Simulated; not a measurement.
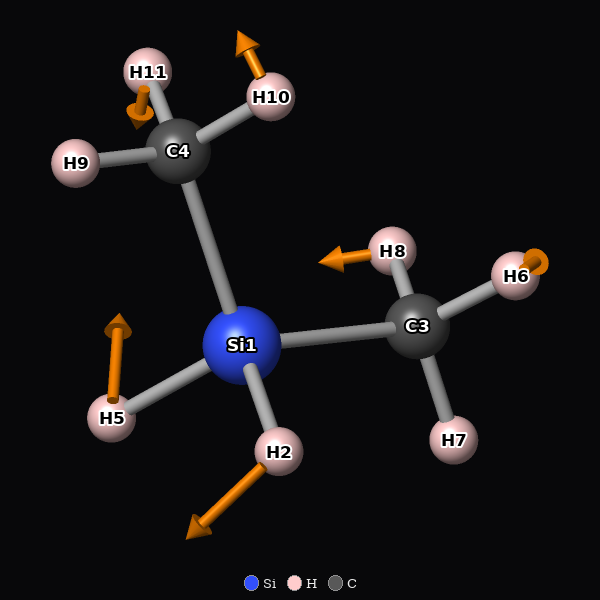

The arrows show one normal mode. Harmonic vibrations computed with RKS PBE0-D4/def2-TZVP at a stationary point of the same level.

Describe the motion.

Answer. Mostly C–Si–H bending.

At what wavenumber does it lie?

Answer. 461 cm⁻¹; it is mode 4 of 27 counted from the lowest.

The PBE0-D4/def2-TZVP vibrational analysis behind this (11 atoms in its input) took 34 s of wall time on 8 threads of Arm Neoverse V1. The host was shared, so the time is rough. The program was a development build.
